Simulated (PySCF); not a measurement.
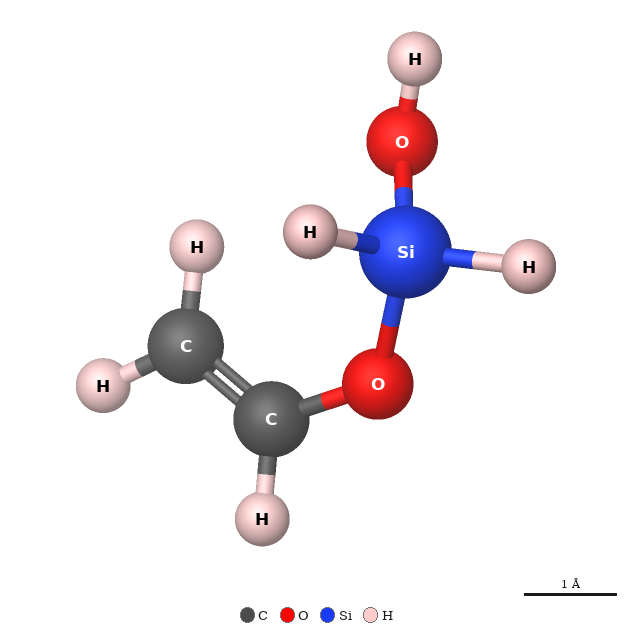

Ball-and-stick drawing of a structure.

The computed structure is the end point of a PBE0-D3(BJ)/def2-SVP optimisation. No frequency run is at hand to confirm it as a minimum.

Identify the structure.

The molecule is C2H6O2Si. Its SMILES string is `C=CO[SiH2]O`. It has no ring. Among its groups: alkene, Si–H bond, Si–O bond. This geometry has C1 symmetry. Coordination: 2 C trigonal planar; 2 O bent; 1 Si tetrahedral.

Run time: the PBE0-D3(BJ)/def2-SVP geometry optimisation behind this (11 atoms in its input) took 26 s on one thread (processor not recorded).
